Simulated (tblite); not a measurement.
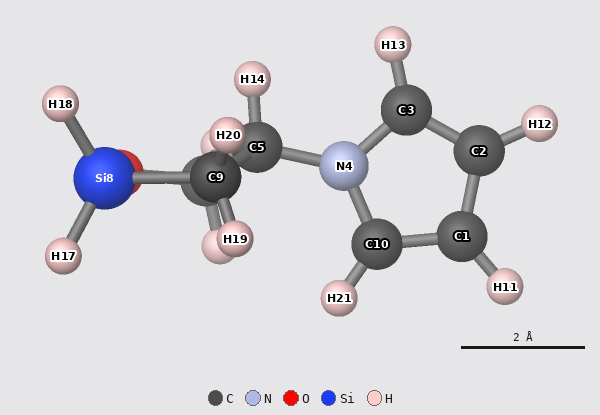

The structure as given in the input (ball-and-stick view, seen at a tilt; atoms are numbered from 1 in the order of the input). Bond lengths as drawn: C–C 1.36 to 1.56 Å, C–H 1.07 to 1.11 Å, C–N 1.37 to 1.45 Å, C–O 1.44 Å, C–Si 1.88 Å, H–Si 1.48 Å and O–Si 1.69 Å.

# Geometry relaxation of C7H11NOSi

The run: geometry relaxation of C7H11NOSi. Method and program: GFN2-xTB geometry optimisation, gas phase (tblite 0.8.0).

It belongs to a series of runs on one base structure; here: H on C replaced by N-pyrrolyl.

**Input file**
```
{"job": {"kind": "relax", "xc": "GFN2-xTB", "basis": "xTB"}, "charge": 0, "multiplicity": 1}
C      2.916500    -0.563700     0.425800
C      3.091200     0.686100    -0.230800
C      1.861600     1.140000    -0.588700
N      0.918100     0.229100    -0.200600
C     -0.512800     0.344700    -0.400000
C     -1.108100    -0.784100    -1.288900
O     -2.544400    -0.744200    -1.212700
Si    -3.028100    -0.103700     0.272800
C     -1.329400     0.394800     0.901400
C      1.550700    -0.821900     0.436400
H      3.672700    -1.199800     0.844400
H      4.033000     1.183800    -0.396100
H      1.560600     2.053200    -1.096400
H     -0.667000     1.295600    -0.943200
H     -0.811100    -0.647800    -2.332000
H     -0.771500    -1.777800    -0.955000
H     -3.648800    -1.150500     1.121900
H     -3.899700     1.067500     0.041400
H     -0.981000    -0.324200     1.645500
H     -1.314100     1.396700     1.356000
H      1.002600    -1.656600     0.836800
```

The first line tells a small driver script what to run in tblite; the rest is the geometry in Å.

Hardware: 1 CPU thread, shared host.

Launch command:
```bash
OMP_NUM_THREADS=1 python <driver script> task.json out
```

**Output**
```
step      E/eV     max force
  0    -798.92066    1.651
  1    -799.00458    0.935
  2    -799.04550    0.386
  3    -799.05864    0.299
  4    -799.06553    0.193
  5    -799.06925    0.158
  6    -799.07314    0.172
  7    -799.07777    0.174
  8    -799.08171    0.167
  9    -799.08393    0.112
 10    -799.08509    0.086
 11    -799.08599    0.077
 12    -799.08683    0.073
 13    -799.08735    0.043
 14    -799.08762    0.031
 15    -799.08782    0.032
 16    -799.08804    0.039
 17    -799.08827    0.036
 18    -799.08849    0.039
 19    -799.08873    0.038
 20    -799.08902    0.048
 21    -799.08933    0.042
 22    -799.08961    0.040
 23    -799.08982    0.035
 24    -799.08997    0.029
 25    -799.09008    0.022
 26    -799.09017    0.022
 27    -799.09025    0.019
 28    -799.09031    0.016
 29    -799.09037    0.017
 30    -799.09041    0.017
 31    -799.09045    0.017
 32    -799.09050    0.017
 33    -799.09057    0.017
 34    -799.09063    0.017
 35    -799.09068    0.016
 36    -799.09073    0.015
 37    -799.09077    0.013
 38    -799.09081    0.013
 39    -799.09084    0.012
 40    -799.09086    0.012
 41    -799.09089    0.014
 42    -799.09091    0.012
 43    -799.09094    0.011
 44    -799.09096    0.010
 45    -799.09099    0.012
 46    -799.09101    0.009
```

**Trajectory as extended XYZ (Å, eV, eV/Å), 11 of the 47 frames kept, from step=0 to step=46**
```
21
Properties=species:S:1:pos:R:3:forces:R:3 step=0 energy=-798.92066
C     2.9165   -0.5637    0.4258   -1.1560   0.2030  -0.2010
C     3.0912    0.6861   -0.2308    0.4480  -0.5040   0.3780
C     1.8616    1.1400   -0.5887   -0.7010   0.0990  -0.1750
N     0.9181    0.2291   -0.2006    0.0160  -0.6570   0.3470
C    -0.5128    0.3447   -0.4000    0.3100   0.1740  -0.0870
C    -1.1081   -0.7841   -1.2889   -0.5200   0.0440   0.2140
O    -2.5444   -0.7442   -1.2127    0.8850   0.6060   1.2550
Si   -3.0281   -0.1037    0.2728   -0.8730  -0.5110  -0.8400
C    -1.3294    0.3948    0.9014    0.1200   0.2540   0.0110
C     1.5507   -0.8219    0.4364    0.7500   0.8790  -0.4710
H     3.6727   -1.1998    0.8444    0.0010   0.1000  -0.0550
H     4.0330    1.1838   -0.3961   -0.1710  -0.0850   0.0120
H     1.5606    2.0532   -1.0964    0.1780  -0.3980   0.2000
H    -0.6670    1.2956   -0.9432   -0.0540  -0.2520   0.1490
H    -0.8111   -0.6478   -2.3320   -0.1070  -0.0230   0.0280
H    -0.7715   -1.7778   -0.9550   -0.0180   0.2580  -0.0140
H    -3.6488   -1.1505    1.1219    0.1670   0.2670  -0.3150
H    -3.8997    1.0675    0.0414    0.1880  -0.3420  -0.0440
H    -0.9810   -0.3242    1.6455    0.2330   0.1550  -0.1550
H    -1.3141    1.3967    1.3560    0.2090  -0.4170  -0.1500
H     1.0026   -1.6566    0.8368    0.0940   0.1520  -0.0870
21
Properties=species:S:1:pos:R:3:forces:R:3 step=5 energy=-799.06925
C     2.8983   -0.5585    0.4229   -0.0530   0.0010  -0.0060
C     3.0861    0.6782   -0.2223   -0.0380  -0.0270   0.0090
C     1.8477    1.1263   -0.5872   -0.0090   0.0170  -0.0040
N     0.9128    0.2183   -0.1963    0.0030  -0.0240   0.0530
C    -0.5044    0.3462   -0.3956    0.0070   0.0640  -0.0100
C    -1.1045   -0.7714   -1.2716   -0.0790  -0.0350   0.0080
O    -2.5049   -0.7168   -1.1614   -0.0290   0.0030   0.0050
Si   -3.0552   -0.1130    0.2584    0.0570   0.0260   0.0180
C    -1.3381    0.3926    0.8911    0.1290   0.0550   0.0660
C     1.5541   -0.8093    0.4240    0.0050   0.0110  -0.0100
H     3.6609   -1.1867    0.8362    0.0300  -0.0280   0.0210
H     4.0197    1.1748   -0.3938    0.0180   0.0170  -0.0070
H     1.5675    2.0307   -1.0874   -0.0420   0.0450  -0.0530
H    -0.6680    1.2846   -0.9362   -0.0020   0.0540  -0.0060
H    -0.8309   -0.6479   -2.3231   -0.0440   0.0410  -0.0040
H    -0.7679   -1.7609   -0.9495    0.1050   0.0090   0.0910
H    -3.6456   -1.1432    1.0995   -0.0720  -0.0880  -0.0340
H    -3.8985    1.0478    0.0273   -0.1000   0.0010  -0.1220
H    -0.9589   -0.3126    1.6278    0.0990  -0.0550  -0.0370
H    -1.2941    1.3780    1.3479    0.0700   0.0150  -0.0080
H     1.0151   -1.6403    0.8269   -0.0550  -0.1020   0.0290
21
Properties=species:S:1:pos:R:3:forces:R:3 step=9 energy=-799.08393
C     2.8911   -0.5612    0.4240   -0.0010  -0.0040  -0.0050
C     3.0790    0.6761   -0.2206   -0.0100  -0.0150  -0.0060
C     1.8414    1.1258   -0.5874    0.0450  -0.0180   0.0320
N     0.9092    0.2181   -0.1907    0.0020   0.0170  -0.0610
C    -0.5039    0.3557   -0.3966   -0.0180  -0.0050  -0.0250
C    -1.1056   -0.7684   -1.2618   -0.0200   0.0310  -0.0210
O    -2.5023   -0.7118   -1.1470   -0.0300  -0.0770   0.0480
Si   -3.0509   -0.1034    0.2724   -0.0480  -0.0230  -0.0040
C    -1.3225    0.3965    0.8963   -0.0380   0.0130   0.0080
C     1.5470   -0.8153    0.4243    0.0030   0.0090   0.0290
H     3.6587   -1.1858    0.8363   -0.0100  -0.0220   0.0090
H     4.0132    1.1719   -0.3934    0.0150   0.0070   0.0000
H     1.5600    2.0279   -1.0947   -0.0250  -0.0070  -0.0040
H    -0.6673    1.2952   -0.9356    0.0170   0.0300  -0.0090
H    -0.8518   -0.6397   -2.3170    0.0470  -0.0350  -0.0080
H    -0.7431   -1.7479   -0.9258   -0.0320   0.0640  -0.0210
H    -3.6610   -1.1593    1.0785    0.0140   0.0470  -0.0350
H    -3.9212    1.0354   -0.0099    0.0320  -0.0770  -0.0160
H    -0.9234   -0.3207    1.6115    0.0100  -0.0020   0.0200
H    -1.2656    1.3808    1.3486    0.0460   0.0400   0.0940
H     1.0101   -1.6530    0.8267    0.0010   0.0280  -0.0260
21
Properties=species:S:1:pos:R:3:forces:R:3 step=14 energy=-799.08762
C     2.8894   -0.5628    0.4243   -0.0060   0.0020   0.0020
C     3.0797    0.6741   -0.2208   -0.0060   0.0060   0.0000
C     1.8427    1.1256   -0.5865    0.0000  -0.0050  -0.0200
N     0.9080    0.2179   -0.1966    0.0010   0.0120   0.0140
C    -0.5069    0.3623   -0.3982    0.0150   0.0090  -0.0070
C    -1.1090   -0.7625   -1.2619    0.0090  -0.0140   0.0050
O    -2.5051   -0.7261   -1.1385    0.0190  -0.0010   0.0070
Si   -3.0499   -0.1042    0.2757   -0.0020  -0.0130  -0.0130
C    -1.3214    0.4022    0.9001    0.0210   0.0060  -0.0150
C     1.5446   -0.8128    0.4253   -0.0080  -0.0100  -0.0200
H     3.6549   -1.1899    0.8380   -0.0210  -0.0060   0.0020
H     4.0137    1.1712   -0.3927    0.0070  -0.0060   0.0040
H     1.5558    2.0244   -1.0963    0.0130   0.0140  -0.0080
H    -0.6644    1.3035   -0.9365   -0.0030   0.0190   0.0040
H    -0.8504   -0.6432   -2.3175   -0.0120   0.0130   0.0030
H    -0.7411   -1.7362   -0.9228    0.0230  -0.0190   0.0050
H    -3.6653   -1.1589    1.0717   -0.0040   0.0000   0.0310
H    -3.9247    1.0218   -0.0239   -0.0030   0.0000  -0.0100
H    -0.9161   -0.3203    1.6081   -0.0220  -0.0060  -0.0010
H    -1.2508    1.3825    1.3646   -0.0070  -0.0070   0.0200
H     1.0074   -1.6519    0.8222   -0.0140   0.0060  -0.0060
21
Properties=species:S:1:pos:R:3:forces:R:3 step=18 energy=-799.08849
C     2.8868   -0.5625    0.4242   -0.0060  -0.0130  -0.0080
C     3.0796    0.6741   -0.2208    0.0090  -0.0120  -0.0040
C     1.8438    1.1254   -0.5908    0.0130   0.0210   0.0150
N     0.9080    0.2210   -0.1972    0.0010   0.0060  -0.0240
C    -0.5057    0.3665   -0.3994   -0.0160  -0.0060   0.0100
C    -1.1057   -0.7629   -1.2604    0.0040   0.0060   0.0010
O    -2.5013   -0.7324   -1.1351   -0.0040  -0.0060   0.0100
Si   -3.0489   -0.1066    0.2757   -0.0090   0.0070   0.0130
C    -1.3198    0.4049    0.8989   -0.0310  -0.0150   0.0190
C     1.5422   -0.8129    0.4210   -0.0090   0.0180   0.0110
H     3.6483   -1.1929    0.8392    0.0000  -0.0020   0.0020
H     4.0152    1.1691   -0.3913    0.0000  -0.0050   0.0020
H     1.5584    2.0260   -1.0984    0.0120   0.0070  -0.0090
H    -0.6640    1.3096   -0.9358   -0.0030  -0.0170  -0.0010
H    -0.8524   -0.6416   -2.3170    0.0060   0.0020   0.0010
H    -0.7346   -1.7365   -0.9216    0.0280   0.0170  -0.0050
H    -3.6669   -1.1574    1.0782    0.0160   0.0210   0.0090
H    -3.9258    1.0170   -0.0304    0.0050  -0.0090  -0.0050
H    -0.9203   -0.3214    1.6061    0.0060  -0.0250  -0.0090
H    -1.2484    1.3802    1.3740   -0.0110   0.0040  -0.0220
H     1.0026   -1.6497    0.8190   -0.0110   0.0020  -0.0050
21
Properties=species:S:1:pos:R:3:forces:R:3 step=23 energy=-799.08982
C     2.8807   -0.5658    0.4214    0.0080   0.0070   0.0070
C     3.0811    0.6704   -0.2225   -0.0080   0.0060   0.0040
C     1.8481    1.1306   -0.5926   -0.0070  -0.0130   0.0020
N     0.9073    0.2288   -0.2030   -0.0030   0.0070   0.0340
C    -0.5079    0.3722   -0.3980    0.0080   0.0000  -0.0170
C    -1.1008   -0.7614   -1.2573   -0.0080   0.0010  -0.0080
O    -2.4961   -0.7469   -1.1253   -0.0040  -0.0240   0.0030
Si   -3.0491   -0.1089    0.2780   -0.0040  -0.0050  -0.0130
C    -1.3224    0.4037    0.9011    0.0250  -0.0050  -0.0190
C     1.5349   -0.8073    0.4173    0.0060  -0.0090   0.0040
H     3.6372   -1.1991    0.8416    0.0020  -0.0010  -0.0100
H     4.0190    1.1627   -0.3884    0.0020  -0.0120  -0.0040
H     1.5690    2.0312   -1.1049    0.0120  -0.0060   0.0090
H    -0.6671    1.3139   -0.9347   -0.0300   0.0100  -0.0020
H    -0.8538   -0.6372   -2.3151    0.0020   0.0090   0.0010
H    -0.7127   -1.7297   -0.9217   -0.0050   0.0110  -0.0050
H    -3.6642   -1.1488    1.0946    0.0010   0.0000   0.0090
H    -3.9278    1.0077   -0.0440   -0.0040   0.0090  -0.0020
H    -0.9251   -0.3321    1.5997    0.0160   0.0070   0.0090
H    -1.2498    1.3763    1.3807   -0.0050  -0.0030  -0.0010
H     0.9904   -1.6434    0.8110   -0.0050   0.0110   0.0000
21
Properties=species:S:1:pos:R:3:forces:R:3 step=28 energy=-799.09031
C     2.8792   -0.5663    0.4221   -0.0100  -0.0050   0.0020
C     3.0813    0.6693   -0.2218    0.0030  -0.0050   0.0020
C     1.8493    1.1312   -0.5922   -0.0020   0.0060   0.0050
N     0.9064    0.2330   -0.2002   -0.0040  -0.0030  -0.0130
C    -0.5089    0.3746   -0.3997   -0.0070   0.0050   0.0140
C    -1.0997   -0.7608   -1.2582    0.0040   0.0000   0.0010
O    -2.4948   -0.7575   -1.1215    0.0060  -0.0010  -0.0040
Si   -3.0495   -0.1107    0.2771    0.0140  -0.0030   0.0020
C    -1.3219    0.4020    0.8998   -0.0040   0.0070   0.0080
C     1.5329   -0.8057    0.4176   -0.0080   0.0100   0.0050
H     3.6349   -1.2017    0.8399    0.0050  -0.0040  -0.0030
H     4.0207    1.1579   -0.3888    0.0040  -0.0020  -0.0050
H     1.5748    2.0324   -1.1050   -0.0050   0.0050   0.0040
H    -0.6745    1.3168   -0.9347    0.0060  -0.0060   0.0020
H    -0.8544   -0.6333   -2.3159   -0.0110   0.0020  -0.0070
H    -0.7053   -1.7260   -0.9235    0.0050  -0.0090  -0.0100
H    -3.6625   -1.1447    1.1023   -0.0060  -0.0050   0.0030
H    -3.9281    1.0058   -0.0489    0.0060  -0.0020  -0.0010
H    -0.9223   -0.3334    1.5984    0.0050   0.0120  -0.0090
H    -1.2514    1.3739    1.3815   -0.0010  -0.0010  -0.0060
H     0.9849   -1.6399    0.8096    0.0020  -0.0020   0.0110
21
Properties=species:S:1:pos:R:3:forces:R:3 step=32 energy=-799.09050
C     2.8772   -0.5673    0.4230    0.0070   0.0040  -0.0060
C     3.0813    0.6680   -0.2211   -0.0060   0.0040  -0.0070
C     1.8497    1.1323   -0.5909   -0.0030  -0.0040  -0.0020
N     0.9054    0.2346   -0.2004    0.0040   0.0000   0.0120
C    -0.5100    0.3759   -0.3994    0.0090  -0.0070  -0.0120
C    -1.0984   -0.7607   -1.2590   -0.0040   0.0000  -0.0020
O    -2.4932   -0.7622   -1.1200   -0.0040  -0.0010   0.0080
Si   -3.0483   -0.1128    0.2772   -0.0070  -0.0040   0.0060
C    -1.3223    0.4026    0.8999    0.0070   0.0000  -0.0050
C     1.5304   -0.8040    0.4193    0.0070  -0.0080   0.0000
H     3.6344   -1.2036    0.8378   -0.0140  -0.0010   0.0000
H     4.0217    1.1547   -0.3904   -0.0060  -0.0060   0.0020
H     1.5760    2.0341   -1.1035   -0.0010   0.0000   0.0050
H    -0.6768    1.3176   -0.9343    0.0080   0.0020  -0.0050
H    -0.8576   -0.6306   -2.3177    0.0000   0.0020   0.0050
H    -0.7009   -1.7262   -0.9271    0.0060   0.0070  -0.0130
H    -3.6631   -1.1438    1.1055   -0.0010  -0.0020  -0.0040
H    -3.9261    1.0041   -0.0512    0.0080  -0.0050   0.0000
H    -0.9188   -0.3312    1.5969   -0.0020  -0.0050   0.0110
H    -1.2523    1.3741    1.3811   -0.0050   0.0140   0.0000
H     0.9829   -1.6385    0.8121   -0.0020   0.0080   0.0040
21
Properties=species:S:1:pos:R:3:forces:R:3 step=37 energy=-799.09077
C     2.8753   -0.5683    0.4222   -0.0030  -0.0080   0.0000
C     3.0804    0.6664   -0.2221    0.0060  -0.0060  -0.0010
C     1.8494    1.1331   -0.5900    0.0010  -0.0020  -0.0010
N     0.9046    0.2369   -0.1978   -0.0040  -0.0010  -0.0050
C    -0.5101    0.3769   -0.4005   -0.0040   0.0060   0.0100
C    -1.0974   -0.7602   -1.2608    0.0030   0.0040   0.0010
O    -2.4915   -0.7706   -1.1150    0.0060  -0.0080   0.0030
Si   -3.0469   -0.1171    0.2799    0.0040   0.0020  -0.0020
C    -1.3217    0.4040    0.8997   -0.0010   0.0010   0.0020
C     1.5284   -0.8028    0.4211   -0.0050   0.0030  -0.0030
H     3.6297   -1.2076    0.8358    0.0090  -0.0030   0.0070
H     4.0221    1.1491   -0.3924    0.0060   0.0110  -0.0030
H     1.5767    2.0369   -1.0994   -0.0040  -0.0030  -0.0010
H    -0.6761    1.3188   -0.9357    0.0050  -0.0030   0.0000
H    -0.8623   -0.6253   -2.3200   -0.0030   0.0110  -0.0040
H    -0.6918   -1.7248   -0.9369    0.0020   0.0010   0.0030
H    -3.6647   -1.1441    1.1095   -0.0010  -0.0100   0.0010
H    -3.9208    1.0002   -0.0546   -0.0090   0.0070   0.0020
H    -0.9154   -0.3279    1.5979   -0.0060   0.0100   0.0030
H    -1.2555    1.3773    1.3793    0.0010  -0.0080  -0.0100
H     0.9790   -1.6340    0.8176   -0.0010  -0.0020   0.0000
21
Properties=species:S:1:pos:R:3:forces:R:3 step=41 energy=-799.09089
C     2.8746   -0.5700    0.4216    0.0050   0.0030   0.0000
C     3.0808    0.6647   -0.2231   -0.0020   0.0000  -0.0010
C     1.8496    1.1326   -0.5899    0.0020  -0.0020   0.0010
N     0.9042    0.2375   -0.1969    0.0050  -0.0050  -0.0020
C    -0.5104    0.3777   -0.4000    0.0050  -0.0040  -0.0050
C    -1.0965   -0.7592   -1.2616    0.0000  -0.0010   0.0010
O    -2.4900   -0.7757   -1.1117   -0.0030  -0.0020  -0.0020
Si   -3.0467   -0.1187    0.2809   -0.0060  -0.0030  -0.0040
C    -1.3222    0.4045    0.8996   -0.0020   0.0050  -0.0020
C     1.5272   -0.8027    0.4214    0.0060  -0.0050   0.0050
H     3.6290   -1.2096    0.8363   -0.0030   0.0040  -0.0020
H     4.0224    1.1486   -0.3938   -0.0070  -0.0050   0.0010
H     1.5758    2.0371   -1.0976    0.0040  -0.0050  -0.0030
H    -0.6745    1.3190   -0.9365   -0.0040   0.0040   0.0070
H    -0.8650   -0.6202   -2.3214   -0.0030   0.0050   0.0060
H    -0.6875   -1.7234   -0.9408    0.0070   0.0030  -0.0020
H    -3.6654   -1.1463    1.1102    0.0040   0.0020  -0.0050
H    -3.9201    0.9996   -0.0552   -0.0020  -0.0050   0.0050
H    -0.9149   -0.3244    1.5999   -0.0020   0.0000   0.0020
H    -1.2567    1.3785    1.3764   -0.0030   0.0130   0.0040
H     0.9772   -1.6325    0.8202    0.0010  -0.0020  -0.0040
21
Properties=species:S:1:pos:R:3:forces:R:3 step=46 energy=-799.09101
C     2.8746   -0.5714    0.4215   -0.0060  -0.0020   0.0040
C     3.0809    0.6627   -0.2240    0.0000   0.0000   0.0030
C     1.8500    1.1311   -0.5901   -0.0040  -0.0010  -0.0020
N     0.9044    0.2366   -0.1967   -0.0070   0.0040   0.0040
C    -0.5103    0.3785   -0.3996   -0.0050   0.0040   0.0060
C    -1.0956   -0.7582   -1.2619    0.0000   0.0040  -0.0010
O    -2.4886   -0.7830   -1.1086    0.0040   0.0030   0.0020
Si   -3.0470   -0.1211    0.2809    0.0080   0.0020   0.0030
C    -1.3235    0.4072    0.8995    0.0040   0.0020   0.0020
C     1.5271   -0.8035    0.4224   -0.0070   0.0030  -0.0040
H     3.6282   -1.2111    0.8366    0.0070  -0.0010   0.0010
H     4.0219    1.1466   -0.3953    0.0090  -0.0010  -0.0010
H     1.5769    2.0357   -1.0977    0.0010  -0.0010  -0.0070
H    -0.6741    1.3207   -0.9348    0.0030  -0.0010   0.0010
H    -0.8686   -0.6129   -2.3216    0.0030  -0.0040  -0.0050
H    -0.6794   -1.7210   -0.9461   -0.0020   0.0010  -0.0050
H    -3.6647   -1.1483    1.1102   -0.0010  -0.0040   0.0030
H    -3.9207    0.9970   -0.0544   -0.0050  -0.0020  -0.0010
H    -0.9162   -0.3197    1.6020   -0.0020   0.0040   0.0000
H    -1.2596    1.3830    1.3742   -0.0050  -0.0040  -0.0030
H     0.9753   -1.6320    0.8213    0.0060  -0.0060  -0.0010
```

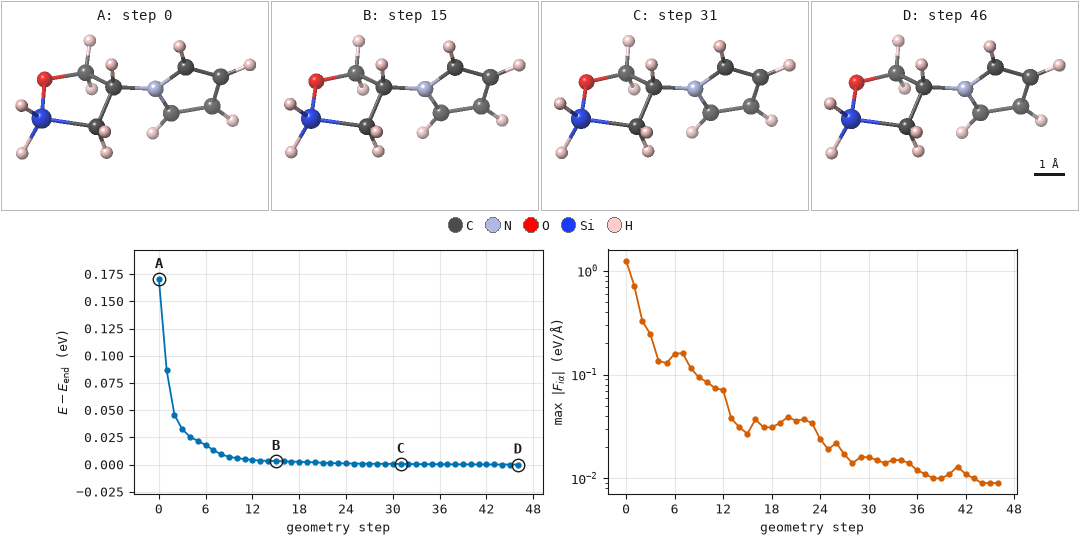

Frames of the relaxation (ball-and-stick view, seen at a tilt) above the curves, on which the letters mark them (steps are counted from 0).

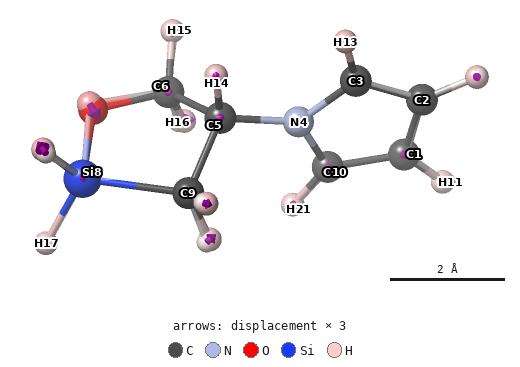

Start (faint) and end (solid) with the displacements as pink arrows, magnified 3 times (ball-and-stick view, seen at a tilt). The two geometries are laid on each other by the best rigid fit. The largest moves after the best rigid fit, 0.12 Å, are those of O7 and H18. By element the largest moves are O 0.12 Å, H 0.12 Å, C 0.04 Å, Si 0.03 Å, N 0.02 Å. Among the contacts that change: O7–Si8 1.688 → 1.637 Å, C6–O7 1.439 → 1.402 Å, Si8–C9 1.879 → 1.906 Å, Si8–H17 1.484 → 1.458 Å. Among the angles that change: C6–O7–Si8 110.1° → 115.1°, O7–Si8–C9 97.8° → 94.5°, Si8–C9–H20 113.1° → 116.3°. Over 46 geometry steps the energy falls by 0.170 eV. The largest force component goes from 1.3 to 0.009 eV/Å. (Atoms are counted from 1 in the order of the input.)

**Key numbers**

```tsv
quantity	value
outcome	converged
total energy	−799.0910 eV
peak memory	0.18 GiB
```

Time and hardware: the GFN2-xTB geometry optimisation behind this (21 atoms in its input) took 0.32 s of wall time on one thread of Arm Neoverse V2. The machine was shared with other jobs, which can slow a run.
